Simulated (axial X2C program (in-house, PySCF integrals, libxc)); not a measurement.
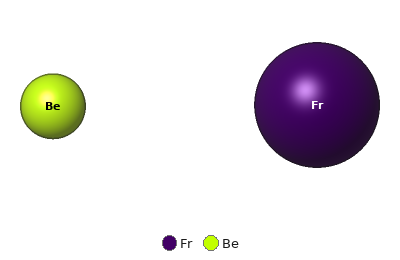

Fig. 1: The molecule at the reference distance of 3.787 Å.

## Run report: FrBe, relativistic diatomic calculation

System: FrBe, single determinant with M_S = 1/2 and |Λ| = 0.
Method: HF, spin-free X2C-1e, Fr dyall-cv3z, Be dyall-cv3z (cores contracted) (axial X2C program (in-house, PySCF integrals, libxc)).

**Input**
```
{"zs": [87, 4], "q": 0, "bas": ["dyall-cv3z", "dyall-cv3z"], "levels": ["PBE0", "HF", "PW91"], "cc": true, "r0": 3.25, "thr": -2.0, "nmax": 90, "npts": 10, "nst": 2, "ntry": 6}
```

The line is the task of a batch: nuclear charges, charge, bases, the levels to run, a first guess of the distance and further settings. This report covers HF without spin-orbit coupling. The log is that of the reference distance 3.787 Å.

Hardware: 1 thread of Arm Neoverse V1, 24 GiB of memory available, shared host.

The run was one of a batch that the task file lists, launched with:
```bash
python <driver script> task.json out
```

**The program's output**
```
spin-free X2C-1e  HF
basis functions 235  fitting functions 1175  grid points 5087
iter        total energy     max residual
   1     -24273.383062904     5.76e-01
   2     -24273.413179826     5.88e-03
   3     -24273.414336762     3.09e-03
   4     -24273.414837325     2.61e-03
   5     -24273.415230839     2.35e-03
   6     -24273.415879301     1.89e-03
   7     -24273.416468027     9.80e-04
   8     -24273.416570771     7.19e-04
   9     -24273.416622940     4.28e-04
  10     -24273.416643582     3.02e-04
  11     -24273.416660853     1.59e-04
  12     -24273.416668190     5.54e-05
  13     -24273.416668966     2.09e-05
  14     -24273.416669104     1.11e-05
  15     -24273.416669134     4.99e-06
  16     -24273.416669141     1.02e-06
  17     -24273.416669142     3.09e-07
converged
one-electron -33170.00900024  Coulomb 9282.90087725  exact exchange -434.93639654  xc functional 0.00000000  nuclear repulsion 48.62785038
correlated 11  virtual 275  natural virtual 90  E(MP2) -0.178009976  MP2 remainder -0.007665232
iter   CCSD correlation   residual
   1     -0.188099835   1.49e-01
   2     -0.199298688   8.26e-02
   3     -0.201271494   3.68e-02
   4     -0.202323099   1.74e-02
   5     -0.202800923   8.54e-03
   6     -0.202954843   4.05e-03
   7     -0.202999144   2.22e-03
   8     -0.202993647   1.07e-03
   9     -0.202996330   4.31e-04
  10     -0.202998332   1.45e-04
  11     -0.202999674   6.00e-05
  12     -0.203000474   2.42e-05
  13     -0.203000961   1.23e-05
  14     -0.203001349   6.69e-06
  15     -0.203001586   3.93e-06
  16     -0.203001701   2.24e-06
  17     -0.203001751   1.36e-06
  18     -0.203001774   8.59e-07
  19     -0.203001780   4.12e-07
(T) -0.006058059082691773  T1 0.0624  D1 0.1476  max T2 0.137
```

**The points of the curve**

| R (Å) | E (hartree) | dipole (D; origin at the first atom, positive when the second is positive) | highest filled (eV) | lowest empty (eV) |
| --- | --- | --- | --- | --- |
| 3.295 | −24273.406922 | 0.01 | −3.54 | 0.19 |
| 3.446 | −24273.411287 | −0.10 | −3.54 | 0.20 |
| 3.560 | −24273.413638 | −0.13 | −3.54 | 0.20 |
| 3.673 | −24273.415386 | −0.13 | −3.54 | 0.20 |
| 3.787 | −24273.416669 | −0.12 | −3.54 | 0.20 |
| 3.920 | −24273.417723 | −0.08 | −3.55 | 0.20 |
| 4.052 | −24273.418430 | −0.05 | −3.55 | 0.20 |
| 4.223 | −24273.418987 | 0.00 | −3.55 | 0.20 |
| 4.431 | −24273.419333 | 0.04 | −3.56 | 0.20 |
| 4.734 | −24273.419499 | 0.08 | −3.57 | 0.20 |

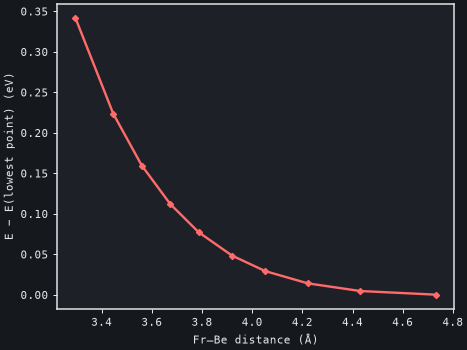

Fig. 2: Energy at 10 bond lengths, for one set of occupations held fixed; the line joins the points. The lowest point is at 4.73 Å, the end of the range, so no minimum is bracketed. The lowest point lies 0.01 eV below Fr + Be.

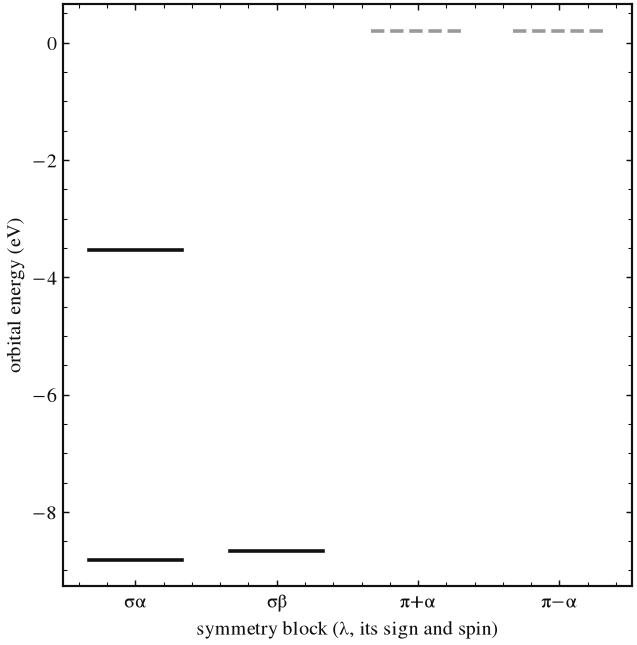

Fig. 3: Orbital energies near the frontier at 3.79 Å, filled (solid) and empty (dashed); a label such as π−α means λ = −1 and α spin. The highest filled orbital (σα; 75 % Fr s, 21 % Be p) lies at −3.54 eV, the lowest empty one (π+α; 91 % Fr p, 9 % Be p) at 0.20 eV.

**Results in brief**

| quantity | value |
| --- | --- |
| outcome | converged |
| largest ⟨S²⟩ along the curve | 0.94 |
| wall time | 7.8 s |

**Remarks**

Hartree–Fock lacks correlation, so it usually binds too weakly. ⟨S²⟩ reaches 0.94 where a pure state of this multiplicity has 0.75, so the determinant is spin-contaminated.
